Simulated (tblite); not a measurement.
# Molecular dynamics of C4H13NSSi (part 1 of 2)

System: C4H13NSSi, SMILES CS[SiH2]NC(C)C.
Method: GFN2-xTB Langevin dynamics, gas phase (tblite 0.8.0).

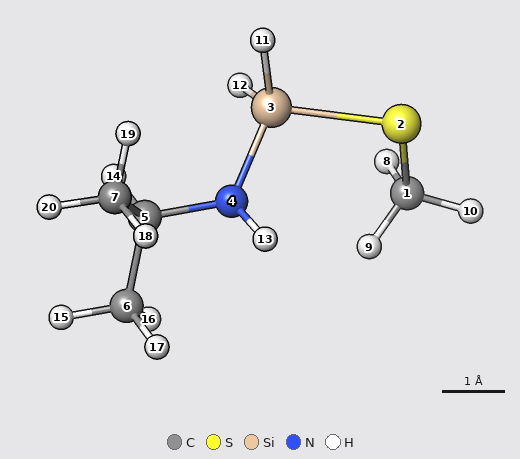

Figure 1. The input geometry (ball-and-stick view, seen at a tilt; atoms are numbered from 1 in the order of the input).

**Input file**
```
{"job": {"kind": "md", "xc": "GFN2-xTB", "basis": "xTB", "temperature": 300, "steps": 2000, "every": 50}, "charge": 0, "multiplicity": 1}
C      3.427607     0.204256    -0.353195
S      2.687358     1.475975     0.717835
Si     0.726479     1.592740    -0.144491
N      0.002666     0.066026     0.114524
C     -1.324627    -0.280547    -0.349648
C     -1.399182    -1.783337    -0.610531
C     -2.399140     0.157125     0.645412
H      3.518145     0.593627    -1.362445
H      2.809217    -0.687188    -0.345519
H      4.410020    -0.017099     0.050261
H      0.151007     2.772563     0.495028
H      0.850660     1.765740    -1.589665
H      0.243923    -0.440792     0.956322
H     -1.475704     0.257441    -1.290965
H     -2.368543    -2.047767    -1.024339
H     -0.626154    -2.080949    -1.314545
H     -1.253887    -2.334734     0.316697
H     -2.262203    -0.353794     1.596321
H     -2.333155     1.228859     0.815495
H     -3.389633    -0.077466     0.264714
```

The first line tells a small driver script what to run in tblite; the rest is the geometry in Å.

Hardware: 1 CPU thread, shared host.

Run as:
```bash
OMP_NUM_THREADS=1 python <driver script> task.json out
```

**The program's output**
```
t/fs     T/K      E/eV
    0.0   246.4   -629.77565
   25.0   147.0   -629.32445
   50.0   159.6   -629.35547
   75.0   169.4   -629.23948
  100.0   223.0   -629.28330
  125.0   222.8   -629.22637
  150.0   281.4   -629.17742
  175.0   255.5   -629.10864
  200.0   219.8   -629.02074
  225.0   259.8   -629.15508
  250.0   195.9   -629.20692
  275.0   251.9   -629.29688
  300.0   272.7   -629.22755
  325.0   238.9   -629.15408
  350.0   278.4   -629.25708
  375.0   285.5   -628.95862
  400.0   328.2   -628.89159
  425.0   332.6   -628.95931
  450.0   263.7   -628.83583
  475.0   291.3   -629.10076
  500.0   423.7   -629.26672
  525.0   377.2   -629.04316
  550.0   333.7   -629.01967
  575.0   322.5   -629.02359
  600.0   293.8   -628.82742
  625.0   318.6   -628.91204
  650.0   344.3   -628.84212
  675.0   323.6   -628.96742
  700.0   231.1   -628.89793
  725.0   296.5   -629.09299
  750.0   269.1   -629.08414
  775.0   260.9   -629.03356
  800.0   249.2   -629.09629
  825.0   294.6   -629.14890
  850.0   297.6   -629.06006
  875.0   306.0   -629.00179
  900.0   337.2   -629.19076
  925.0   260.0   -629.14548
  950.0   224.5   -628.98409
  975.0   280.4   -629.22990
 1000.0   318.3   -628.98719
```

**Trajectory as extended XYZ (Å, eV, eV/Å), 24 of the 41 frames kept, from step=0 to step=40**
```
20
Properties=species:S:1:pos:R:3:forces:R:3 step=0 time_fs=0.0 energy=-629.77565 temperature=246.4
C     3.4276    0.2043   -0.3532   -0.0012  -0.0002   0.0000
S     2.6874    1.4760    0.7178    0.0010   0.0003   0.0009
Si    0.7265    1.5927   -0.1445   -0.0042  -0.0040  -0.0003
N     0.0027    0.0660    0.1145    0.0044   0.0069  -0.0006
C    -1.3246   -0.2805   -0.3496    0.0026  -0.0053  -0.0021
C    -1.3992   -1.7833   -0.6105    0.0003  -0.0034  -0.0006
C    -2.3991    0.1571    0.6454    0.0020   0.0006  -0.0029
H     3.5181    0.5936   -1.3624    0.0063   0.0008  -0.0035
H     2.8092   -0.6872   -0.3455   -0.0025  -0.0026   0.0067
H     4.4100   -0.0171    0.0503   -0.0019   0.0008  -0.0049
H     0.1510    2.7726    0.4950   -0.0004   0.0058   0.0020
H     0.8507    1.7657   -1.5897   -0.0002  -0.0003  -0.0008
H     0.2439   -0.4408    0.9563   -0.0022  -0.0056   0.0015
H    -1.4757    0.2574   -1.2910    0.0007   0.0042   0.0008
H    -2.3685   -2.0478   -1.0243   -0.0003  -0.0060   0.0040
H    -0.6262   -2.0809   -1.3145    0.0026   0.0066  -0.0006
H    -1.2539   -2.3347    0.3167   -0.0074   0.0046  -0.0004
H    -2.2622   -0.3538    1.5963    0.0015  -0.0054   0.0035
H    -2.3332    1.2289    0.8155    0.0007   0.0029  -0.0012
H    -3.3896   -0.0775    0.2647   -0.0016  -0.0007  -0.0017
20
Properties=species:S:1:pos:R:3:forces:R:3 step=2 time_fs=50.0 energy=-629.35547 temperature=159.6
C     3.4843    0.2427   -0.2930   -0.2419   1.1330  -0.0509
S     2.6793    1.4676    0.8262   -0.4938  -0.1121  -0.2923
Si    0.6985    1.6242   -0.0820   -0.0603   0.5906  -0.1386
N    -0.1258    0.1567    0.1904   -0.5814  -0.3070  -0.0042
C    -1.4144   -0.2962   -0.3479    0.0454   0.2842  -0.5868
C    -1.3835   -1.8216   -0.4482   -0.3270   0.8450  -0.1473
C    -2.5954    0.1567    0.5068   -0.7163   0.0874  -0.4909
H     3.6390    0.7668   -1.2419    0.6883  -0.0474   0.3403
H     2.7624   -0.4988   -0.5339   -0.3009  -0.9610   0.3014
H     4.3704   -0.0936    0.2491   -0.2616  -0.0084  -0.5711
H     0.1288    2.8630    0.4809    0.1812  -0.1969   0.1039
H     0.7216    1.8458   -1.5308    0.2292  -0.1895   0.0573
H    -0.0282   -0.1937    1.1308    0.1118  -0.1958   0.1977
H    -1.4695    0.0593   -1.3966   -0.1837   0.3999   0.5878
H    -2.3802   -2.2257   -0.6124    0.1297   0.0155  -0.0841
H    -0.7457   -1.9958   -1.2954    0.3066  -0.8363   0.0030
H    -1.0028   -2.1649    0.4893    0.3505  -0.7022   0.2738
H    -2.5502   -0.3374    1.4644   -0.2368  -0.5355   0.1517
H    -2.5077    1.1922    0.7556    0.0756   0.8663  -0.1595
H    -3.6069    0.0196    0.0172    1.2855  -0.1298   0.5089
20
Properties=species:S:1:pos:R:3:forces:R:3 step=3 time_fs=75.0 energy=-629.23948 temperature=169.4
C     3.4331    0.2724   -0.2481   -0.1055   0.8495  -0.7763
S     2.6057    1.4750    0.8266    0.3862   0.0401   0.5627
Si    0.6656    1.6237   -0.0023    0.7408   0.6765  -1.0076
N    -0.1950    0.2268    0.3038   -0.0019  -1.5850   1.0964
C    -1.3969   -0.2407   -0.3564    0.3227  -0.6958   1.0416
C    -1.3158   -1.7840   -0.4025   -0.5153   1.5691  -0.2140
C    -2.5937    0.2202    0.4645   -1.3930  -0.1230  -0.7569
H     3.6423    0.7645   -1.2192    0.5524  -0.0331   0.7128
H     2.7576   -0.5023   -0.5347   -0.3199  -0.8242   0.4337
H     4.2893   -0.0342    0.3397    0.0763  -0.2112  -0.5285
H     0.2682    2.8169    0.6762   -0.4092   0.6068   0.0949
H     0.9614    1.7380   -1.4544   -0.3513   0.0212   0.3337
H     0.0105   -0.3051    1.1725   -0.2354   0.5565  -0.8118
H    -1.3097    0.1450   -1.3389   -0.5221   0.5931  -1.0244
H    -2.1745   -2.1510   -0.9351   -0.2563  -0.3275  -0.1816
H    -0.4163   -2.0019   -0.9578    0.1915  -0.5979   0.4082
H    -1.3889   -2.0563    0.6370    0.4886  -0.8061   0.0396
H    -2.4414   -0.1514    1.4754   -0.3181  -0.0266  -0.0143
H    -2.6199    1.3086    0.5044   -0.0185  -0.0592  -0.0284
H    -3.6162   -0.1316    0.0535    1.6880   0.3770   0.6200
20
Properties=species:S:1:pos:R:3:forces:R:3 step=5 time_fs=125.0 energy=-629.22637 temperature=222.8
C     3.2537    0.1723   -0.1898    0.1580   0.3260   0.8067
S     2.6316    1.5343    0.9019    0.2806  -0.6170  -0.1576
Si    0.6583    1.6597    0.1198   -0.2114  -0.5079   0.3644
N    -0.1764    0.1803    0.5102    0.6876   0.3461   0.9068
C    -1.3354   -0.2369   -0.2182    0.8018  -0.7804  -1.1234
C    -1.3285   -1.7872   -0.3638   -0.6691   0.8081  -0.6232
C    -2.6470    0.2622    0.3316    1.2874   0.7195   0.4315
H     3.1446    0.4511   -1.2196   -0.0128   0.2134  -0.3554
H     2.7286   -0.7683   -0.0110    0.1980   0.2885   0.1996
H     4.3047    0.1441    0.0932   -0.1221  -0.4077  -0.2087
H     0.2970    2.9910    0.6686   -0.2234  -0.4559  -0.3012
H     0.9623    1.5729   -1.3185   -0.4092   0.1502   0.1319
H    -0.1129   -0.3270    1.4204    0.0963   0.8944  -0.9478
H    -1.1923    0.1615   -1.2579   -0.2434  -0.0913   0.6573
H    -1.9950   -1.9858   -1.2394    0.4644  -0.3332   0.9224
H    -0.3229   -2.1217   -0.6033   -0.1054  -0.0783   0.0842
H    -1.6934   -2.2491    0.5571    0.0726  -0.0608  -0.3632
H    -2.8303   -0.0774    1.3420    0.2294   0.5617   0.3211
H    -2.7110    1.3196    0.1090    0.0286   0.3519   0.8795
H    -3.3675   -0.1608   -0.2483   -2.3080  -1.3274  -1.6248
20
Properties=species:S:1:pos:R:3:forces:R:3 step=7 time_fs=175.0 energy=-629.10864 temperature=255.5
C     3.3155    0.1265    0.0796    0.5448   0.8982   0.9134
S     2.6901    1.6026    0.9711   -0.6280  -0.0136  -0.0264
Si    0.5738    1.6264    0.3626    0.7977  -0.3415  -0.3838
N    -0.2099    0.0912    0.5488   -0.1233   0.7177   1.3311
C    -1.3072   -0.3471   -0.2948    0.0093  -0.3324   0.0330
C    -1.2599   -1.8777   -0.4103    1.5575   0.2393   1.0318
C    -2.7024    0.1981    0.0785   -0.8286  -0.2697  -1.2545
H     3.0296    0.2398   -0.9316   -0.0595  -0.1295  -0.9267
H     2.8546   -0.6969    0.5622   -0.2510  -0.8684   0.1334
H     4.4018    0.1144    0.2258   -0.3827  -0.0247  -0.1820
H     0.1032    2.7448    1.1229   -0.2532   0.3719   0.3605
H     0.6166    1.9956   -1.0482   -0.0491  -0.1689  -0.0854
H    -0.4080   -0.0320    1.5585    0.0845  -0.4116  -0.7615
H    -1.0342    0.0494   -1.2452   -0.0227   0.3941  -1.0387
H    -2.1916   -2.2602   -0.7076   -0.8078  -0.4933  -1.0330
H    -0.3568   -2.2145   -0.9686   -1.0477   0.3007  -0.0998
H    -1.0956   -2.3032    0.5754   -0.0134   0.0560   0.4517
H    -3.1806   -0.4456    0.8452    0.2254   0.5361  -0.4999
H    -2.5771    1.2207    0.4500   -0.2482  -0.2938  -0.0943
H    -3.4051    0.2364   -0.8913    1.4959  -0.1668   2.1312
20
Properties=species:S:1:pos:R:3:forces:R:3 step=9 time_fs=225.0 energy=-629.15508 temperature=259.8
C     3.1599   -0.0210    0.3251   -1.1684   0.3663   0.9239
S     2.5866    1.5799    1.1186    0.0051  -0.6653  -0.4671
Si    0.5364    1.6979    0.3906    0.1859  -0.2317   0.5870
N    -0.3184    0.2135    0.6149    1.0934  -0.0749   0.1888
C    -1.2212   -0.3835   -0.3331   -1.7095   0.5878   0.2499
C    -1.1678   -1.8862   -0.2735   -1.1939  -0.1296   0.4020
C    -2.6786    0.1273    0.0106    2.1925   0.2321   2.5078
H     2.8523   -0.0417   -0.7190    0.1060  -0.1024   0.3041
H     2.6990   -0.8021    0.9544    0.1210   0.1854  -0.6699
H     4.2135   -0.0664    0.4665    0.6502   0.0819  -0.1559
H     0.0805    2.7820    1.2679   -0.1405  -0.0968  -0.1699
H     0.6766    2.1100   -1.0000   -0.1762  -0.1823  -0.0701
H    -0.1041   -0.4115    1.4005   -0.1280   0.5687  -0.4486
H    -0.9639   -0.0413   -1.3382   -0.0554   0.1343  -0.0060
H    -1.8646   -2.3855   -0.9834    0.5432   0.4363   0.6518
H    -0.1823   -2.1842   -0.4194    1.7119  -0.7283  -0.8415
H    -1.3527   -2.1763    0.7595   -0.6233  -0.2329   0.0029
H    -3.1900   -0.4441    0.7915    0.2469  -0.5160  -0.4244
H    -2.5035    1.0789    0.5451   -0.3397   0.0324  -0.8066
H    -3.2593    0.2062   -0.8287   -1.3213   0.3349  -1.7581
20
Properties=species:S:1:pos:R:3:forces:R:3 step=10 time_fs=250.0 energy=-629.20692 temperature=195.9
C     3.0871   -0.0620    0.4890   -0.0411  -0.6509  -0.1819
S     2.5253    1.5219    1.1241   -0.0171   0.6307   0.5924
Si    0.5153    1.7580    0.4044    0.5313  -0.1292  -0.4075
N    -0.2042    0.2338    0.5788   -0.2631   0.0401   0.9656
C    -1.2050   -0.3162   -0.2527   -1.4900  -0.7464  -1.4970
C    -1.0602   -1.8543   -0.1999    1.0161   0.1784   1.2740
C    -2.6773    0.1310    0.0422   -0.1620  -1.2327   0.0533
H     2.7010   -0.1162   -0.5319    0.2944  -0.3444   0.1859
H     2.7347   -0.9141    1.1034    0.0369   0.5753  -0.3599
H     4.1816   -0.0475    0.5167   -0.3300   0.0180  -0.1481
H     0.0709    2.9526    1.0532   -0.2102   0.4015   0.3158
H     0.4649    1.8498   -1.0341    0.1990   0.2478  -0.4376
H    -0.3854   -0.0682    1.5255    0.1965  -0.1117   0.2138
H    -0.9943   -0.0348   -1.3296   -0.0795   0.0485   1.0476
H    -1.2403   -2.3143   -1.1370   -0.2169  -0.3520  -0.6956
H    -0.0167   -2.0406    0.1151   -0.2054  -0.0380  -0.5587
H    -1.6188   -2.3695    0.5811   -0.5018   0.3837  -0.1163
H    -3.1100   -0.3082    0.9790    0.4789  -0.3712  -0.9548
H    -2.7322    1.1621    0.2909    0.1624   1.1007  -0.5114
H    -3.3134   -0.1275   -0.8551    0.6016   0.3517   1.2204
20
Properties=species:S:1:pos:R:3:forces:R:3 step=12 time_fs=300.0 energy=-629.22755 temperature=272.7
C     2.9277   -0.1556    0.6442    0.1539  -0.5702  -0.2543
S     2.5001    1.4930    1.2276   -0.0088   0.7851  -0.0895
Si    0.5736    1.7934    0.2658    0.6910  -0.3149  -0.6948
N    -0.1431    0.3052    0.6956   -0.3078  -0.3877  -0.2546
C    -1.1282   -0.3893   -0.1425    0.1567  -0.3671   0.7161
C    -0.9674   -1.9179   -0.0506   -0.9391  -0.1476   0.3717
C    -2.5216    0.1200    0.1773   -0.3686   1.8073  -1.2726
H     2.6295   -0.3483   -0.3970    0.3501   0.3498   0.3602
H     2.4015   -0.8482    1.2686   -0.4285  -0.4851   0.3068
H     3.9897   -0.3423    0.8299   -0.1688   0.3413  -0.3592
H     0.0190    3.0618    0.7127    0.0272  -0.0015   0.0614
H     0.8225    1.8042   -1.2361   -0.2072  -0.0555   0.8849
H    -0.1368    0.0608    1.6904   -0.2354  -0.0965  -0.6268
H    -0.9686   -0.0318   -1.1511    0.5077  -0.3223  -0.4079
H    -1.7843   -2.4317   -0.5721    0.2087   0.3586  -0.4129
H    -0.0237   -2.2682   -0.4735   -0.1548   0.1629   0.4379
H    -1.1594   -2.2613    0.9828    0.7742   0.3052  -0.2497
H    -2.7547    0.2224    1.2147    0.2050   0.1196   0.6432
H    -2.5098    1.1461   -0.3349   -0.4218  -0.9926   1.1238
H    -3.3610   -0.3972   -0.2670    0.1663  -0.4888  -0.2837
20
Properties=species:S:1:pos:R:3:forces:R:3 step=14 time_fs=350.0 energy=-629.25708 temperature=278.4
C     2.9335   -0.2003    0.8337   -0.5032  -1.0042  -0.2004
S     2.6256    1.5054    1.2769    0.1674   0.1374   0.8052
Si    0.7560    1.6661    0.2743   -0.6425   0.0314   0.7961
N    -0.2105    0.3014    0.6326   -0.1417  -0.1768  -0.2092
C    -1.2481   -0.4380   -0.1151    2.0294  -0.1006   0.1672
C    -0.9824   -1.9253    0.1569   -0.1203  -0.7484  -0.5093
C    -2.6124   -0.0659    0.3468   -0.9212  -1.5183   0.3375
H     2.6242   -0.2781   -0.2013   -0.0718  -0.3822  -0.1596
H     2.4037   -0.9675    1.4480    0.2005   0.8529  -0.3207
H     3.9782   -0.4108    0.8744    0.7233   0.0177   0.1995
H     0.3040    2.9319    0.8035   -0.2556   0.2921   0.0321
H     1.1526    1.7646   -1.0748    0.0336  -0.1317  -1.1899
H    -0.2184    0.0139    1.5983    0.0194  -0.0031   0.1875
H    -1.0037   -0.2548   -1.1595   -0.4751   0.2529  -0.2380
H    -1.5498   -2.6401   -0.4501   -0.5343   0.5514  -0.0679
H     0.0296   -2.1955   -0.1435    0.2638   0.3110   0.6065
H    -1.2167   -2.1823    1.1911    0.4202   0.1136  -0.0408
H    -2.6549   -0.3863    1.4061   -0.3052   0.3640  -0.4095
H    -2.8855    0.9618    0.2669    0.0337   0.5539  -0.1768
H    -3.3140   -0.7101   -0.2238    0.0794   0.5870   0.3902
20
Properties=species:S:1:pos:R:3:forces:R:3 step=16 time_fs=400.0 energy=-628.89159 temperature=328.2
C     3.1573   -0.3670    0.8795    1.2097   0.1979   0.9156
S     2.6141    1.3546    1.2308    0.6079   0.0369  -0.0732
Si    0.7073    1.5836    0.2042    0.9988   0.6039   0.8489
N    -0.2567    0.3280    0.8170   -0.6825  -0.4990  -0.9787
C    -1.2469   -0.4421    0.0842    1.0682   0.0091  -1.9131
C    -0.9975   -1.9362    0.1748    1.8553  -1.5141   0.2115
C    -2.6828   -0.1237    0.4420    1.0096   2.6005   2.4967
H     3.6710   -0.5725   -0.0566   -0.0278   0.6056  -0.0590
H     2.2411   -0.8681    0.8954   -1.0962  -1.2046   0.0846
H     3.8284   -0.7103    1.7174   -0.7905   0.4860  -0.7748
H     0.4323    2.9317    0.7757   -0.1744  -0.4173  -0.4823
H     1.1426    1.4993   -1.1816   -0.4586  -0.0834  -0.0918
H    -0.2805    0.0915    1.7756    0.2041  -0.0535   1.0371
H    -1.0457   -0.1399   -1.0023   -0.5494  -0.2891   1.0442
H    -1.6121   -2.4971   -0.5115   -0.5480   0.0699  -0.0248
H     0.0653   -2.3481   -0.0916   -1.4403   1.3620   0.4417
H    -1.1706   -2.2890    1.1998   -0.1147   0.0803  -0.2498
H    -3.1181   -0.6415    1.2875    0.4999  -0.4640   0.3488
H    -2.6583    0.9861    0.7998   -0.4119  -1.5653  -0.9431
H    -3.3458   -0.2827   -0.3284   -1.1592   0.0380  -1.8387
20
Properties=species:S:1:pos:R:3:forces:R:3 step=17 time_fs=425.0 energy=-628.95931 temperature=332.6
C     3.1201   -0.3611    0.8943    1.2335  -0.7754   0.3610
S     2.5745    1.2998    1.2438   -0.2854   0.9304   0.0734
Si    0.7405    1.4578    0.1873    0.0024   0.0938  -0.3992
N    -0.2799    0.3214    0.9035   -0.6210  -0.8315   2.3731
C    -1.2637   -0.3494    0.1106    0.4854  -0.8119  -0.4839
C    -0.9825   -1.8349    0.1954   -0.2346  -0.7641  -0.4152
C    -2.7012   -0.0930    0.4409   -1.0282  -0.4089   1.3106
H     3.9264   -0.2985    0.1663    0.1527   0.0920  -0.0725
H     2.4173   -1.0807    0.4797   -0.3306   0.2975   0.5259
H     3.5839   -0.6637    1.8619   -0.5060  -0.3235  -0.7741
H     0.4030    2.8457   -0.0526   -0.0415   0.3907   0.5036
H     0.7168    0.9906   -1.1953    0.5503  -0.2006  -0.2160
H    -0.3214   -0.0451    1.9041    0.3539   1.0629  -1.6607
H    -1.0253    0.0039   -0.8943   -0.5510  -0.2347  -0.2541
H    -1.6446   -2.4264   -0.4281   -0.3789   0.0525   0.1096
H    -0.0150   -2.0648   -0.1464    1.4912   0.0395  -0.8755
H    -0.9389   -2.2506    1.1834   -0.7206   0.1560   0.7808
H    -3.0695   -0.7006    1.3108    0.5701   0.2713  -0.6092
H    -2.7877    0.9240    0.7744   -0.3793   0.6089  -0.2791
H    -3.3736   -0.3475   -0.3791    0.2374   0.3553   0.0013
20
Properties=species:S:1:pos:R:3:forces:R:3 step=19 time_fs=475.0 energy=-629.10076 temperature=291.3
C     3.2656   -0.3066    0.8445   -0.2046  -1.2382  -0.3190
S     2.6744    1.3271    1.2786   -0.1790   0.9090   0.0247
Si    0.8454    1.2984    0.0879    0.3077   0.9214  -1.0101
N    -0.3633    0.3886    0.8288    0.1995  -0.1413   0.5973
C    -1.3538   -0.3656    0.0964   -0.2422   0.1446   0.4555
C    -1.0959   -1.8460    0.2293    1.2590  -1.4851   0.5590
C    -2.7429    0.0238    0.6167    0.9248   1.7768  -1.0824
H     4.0697   -0.3798    0.1066   -0.2935   0.6444  -0.1731
H     2.3305   -0.7227    0.4440    0.7820  -0.7514   0.1564
H     3.6650   -0.8771    1.6935   -0.5782   0.3642   0.0956
H     0.3576    2.6511   -0.3181    0.4160  -0.2386   0.4313
H     1.1681    0.6819   -1.2209    0.1012  -0.0716   0.3482
H    -0.5218    0.4961    1.8325   -0.1072  -0.3259  -0.5494
H    -1.2847   -0.0990   -0.9602    0.0214   0.1702   0.0264
H    -1.9449   -2.4652   -0.0262   -0.2413   0.0941  -0.1110
H    -0.2250   -2.2458   -0.3430   -0.6229   0.7318  -0.1112
H    -0.7877   -2.1120    1.2546   -0.4847   0.3056  -0.0443
H    -2.9148   -0.2634    1.6229    0.1304   0.1124   0.8999
H    -2.8404    1.1413    0.4239   -0.0527  -1.2925   0.6771
H    -3.4617   -0.4566    0.0259   -1.1358  -0.6297  -0.8711
```

Timing: the tblite run behind this (20 atoms in its input) needed 17 s of wall time on one thread of Intel Xeon Platinum 8488C, with a peak memory of 0.19 GiB. The machine was shared, so the time is rough.
